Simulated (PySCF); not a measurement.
# Run report: CH2CuNO, property calculation

- system: CH2CuNO (Cu(CO)(NH2))
- method: M06-2X/def2-SVP, RKS (PySCF 2.14.0)

The geometry comes from this level: GFN2-xTB.

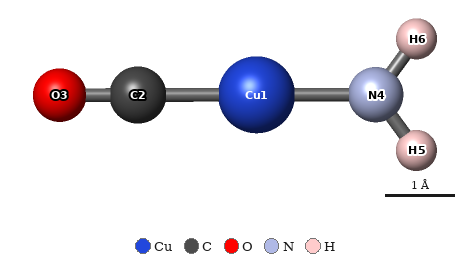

**Figure 1.** The structure (ball-and-stick view, seen on its broad side; atoms are numbered from 1 in the order of the input). Sticks mark near contacts. Bond lengths as drawn: Cu–N 1.75 Å, C–Cu 1.74 Å, C–O 1.14 Å and H–N 1.01 Å.

### Input file (calc.py)
```python
import numpy
from pyscf import gto, scf, dft, lo

mol = gto.M(
    atom=[
    ('Cu', (0.001000, 0.002210, 0.301580)),
    ('C', (0.007150, 0.003870, 2.037920)),
    ('O', (0.008960, 0.003470, 3.182660)),
    ('N', (-0.004050, -0.001390, -1.443420)),
    ('H', (0.548940, -0.603040, -2.039010)),
    ('H', (-0.562010, 0.594880, -2.039720)),
],
    basis='def2-svp',
    max_memory=1860,
    spin=0,
    verbose=3,
)

mf = dft.RKS(mol)
mf.xc = 'm06-2x'
mf.conv_tol = 1e-10
mf.grids.level = 0
mf.kernel()
if not mf.converged:
    mf = mf.newton().run(mf.mo_coeff, mf.mo_occ)

energy = mf.e_tot
print('E = %.10f Eh' % energy)
mf.analyze()
quad = mf.quad_moment()
occ = mf.mo_coeff[:, mf.mo_occ > 0]
iaos = lo.vec_lowdin(lo.iao.iao(mol, occ), mf.get_ovlp())
c = iaos.T @ mf.get_ovlp() @ occ
pop_iao, q_iao = scf.hf.mulliken_pop(lo.iao.reference_mol(mol), (c * mf.mo_occ[mf.mo_occ > 0]) @ c.T, numpy.eye(c.shape[0]), verbose=0)
print('IAO charges', numpy.round(q_iao, 4))
```

Launch command:
```bash
OMP_NUM_THREADS=1 python calc.py
```

### Log
```
converged SCF energy = -1809.22556423584
E = -1809.2255642358 Eh
**** MO energy ****
MO #1   energy= -325.189036823388  occ= 2
MO #2   energy= -39.4986656823709  occ= 2
MO #3   energy= -34.7468624743803  occ= 2
MO #4   energy= -34.7426138306441  occ= 2
MO #5   energy= -34.7425700591251  occ= 2
MO #6   energy= -19.8083667401341  occ= 2
MO #7   energy= -14.7134823216738  occ= 2
MO #8   energy= -10.7698717075139  occ= 2
MO #9   energy= -4.53389918008795  occ= 2
MO #10  energy= -3.03152343710039  occ= 2
MO #11  energy= -3.01569166671032  occ= 2
MO #12  energy= -3.01442366682162  occ= 2
MO #13  energy= -1.28893674505653  occ= 2
MO #14  energy= -0.840707684695407 occ= 2
MO #15  energy= -0.687470298773108 occ= 2
MO #16  energy= -0.587865551736977 occ= 2
MO #17  energy= -0.582778563903398 occ= 2
MO #18  energy= -0.582023786419807 occ= 2
MO #19  energy= -0.483788135717226 occ= 2
MO #20  energy= -0.423608831235979 occ= 2
MO #21  energy= -0.421572072068856 occ= 2
MO #22  energy= -0.420318142615275 occ= 2
MO #23  energy= -0.420190171165673 occ= 2
MO #24  energy= -0.405974849951646 occ= 2
MO #25  energy= -0.327819728852848 occ= 2
MO #26  energy= -0.242596917031644 occ= 2
MO #27  energy= -0.0303286436745074 occ= 0
MO #28  energy= -0.0232338601192366 occ= 0
MO #29  energy= 0.0268062246112564 occ= 0
MO #30  energy= 0.15292644368449   occ= 0
MO #31  energy= 0.195375987413142  occ= 0
MO #32  energy= 0.205508019365898  occ= 0
MO #33  energy= 0.21555677510832   occ= 0
MO #34  energy= 0.225106068541672  occ= 0
MO #35  energy= 0.299475672441764  occ= 0
MO #36  energy= 0.510479174620016  occ= 0
MO #37  energy= 0.519315682838211  occ= 0
MO #38  energy= 0.589640247139421  occ= 0
MO #39  energy= 0.69187082029063   occ= 0
MO #40  energy= 0.712691649654585  occ= 0
MO #41  energy= 0.752846864550409  occ= 0
MO #42  energy= 0.783322211291856  occ= 0
MO #43  energy= 0.887523648624548  occ= 0
MO #44  energy= 0.930571132157797  occ= 0
MO #45  energy= 0.962493823855749  occ= 0
MO #46  energy= 0.972692015323709  occ= 0
MO #47  energy= 1.02691571990296   occ= 0
MO #48  energy= 1.06283086314625   occ= 0
MO #49  energy= 1.07381659766909   occ= 0
MO #50  energy= 1.09603013355205   occ= 0
MO #51  energy= 1.10817780752265   occ= 0
MO #52  energy= 1.18171333560731   occ= 0
MO #53  energy= 1.30042585297002   occ= 0
MO #54  energy= 1.40897353109684   occ= 0
MO #55  energy= 1.42970798044679   occ= 0
MO #56  energy= 1.61614761592983   occ= 0
MO #57  energy= 1.61627603071726   occ= 0
MO #58  energy= 1.67714454215821   occ= 0
MO #59  energy= 1.7233999484501    occ= 0
MO #60  energy= 1.77260791790479   occ= 0
MO #61  energy= 1.89038166084499   occ= 0
MO #62  energy= 1.95496996520321   occ= 0
MO #63  energy= 2.0698705774937    occ= 0
MO #64  energy= 2.25190845026959   occ= 0
MO #65  energy= 2.36025073783327   occ= 0
MO #66  energy= 2.4994826192257    occ= 0
MO #67  energy= 2.63284775228667   occ= 0
MO #68  energy= 2.63928446046608   occ= 0
MO #69  energy= 2.63989163882568   occ= 0
MO #70  energy= 2.69003863031647   occ= 0
MO #71  energy= 2.94078756852444   occ= 0
MO #72  energy= 3.19634364006221   occ= 0
MO #73  energy= 3.19746167851606   occ= 0
MO #74  energy= 3.19862297385493   occ= 0
MO #75  energy= 3.43551027945577   occ= 0
MO #76  energy= 3.65352730549169   occ= 0
MO #77  energy= 5.88899708451472   occ= 0
MO #78  energy= 5.89016600954443   occ= 0
MO #79  energy= 5.89775392308051   occ= 0
MO #80  energy= 5.89781045008987   occ= 0
MO #81  energy= 5.90072582384158   occ= 0
MO #82  energy= 5.90204296646215   occ= 0
MO #83  energy= 5.9973370179582    occ= 0
 ** Mulliken atomic charges  **
charge of    0Cu =      0.59575
charge of    1C =      0.14342
charge of    2O =     -0.16779
charge of    3N =     -0.90735
charge of    4H =      0.16796
charge of    5H =      0.16802
Dipole moment(X, Y, Z, Debye):  0.00462,  0.00147,  1.94057
Traceless quadrupole moment (Debye*A):

IAO charges [ 0.6888  0.1537 -0.196  -1.058   0.2057  0.2058]
```

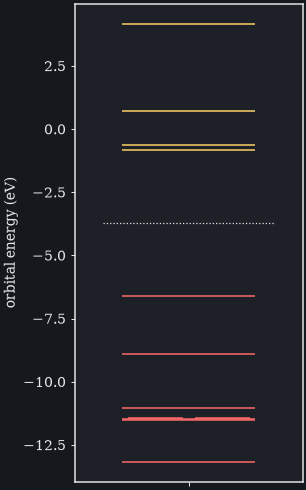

**Figure 2.** Orbital energies near the frontier; the dotted line parts filled from empty levels, and levels within 0.02 eV of each other stand side by side. Highest filled −6.60 eV, lowest empty −0.83 eV, 5.77 eV apart.

### Summary

- outcome: converged
- total energy: −1809.225564 hartree
- basis functions: 83
- HOMO: −6.60 eV
- LUMO: −0.83 eV
- dipole moment: 1.94 D
- hardware: 1 thread of Arm Neoverse V1, 24 GiB of memory available, shared host
- wall time: 2.9 s
- peak memory: 0.18 GiB
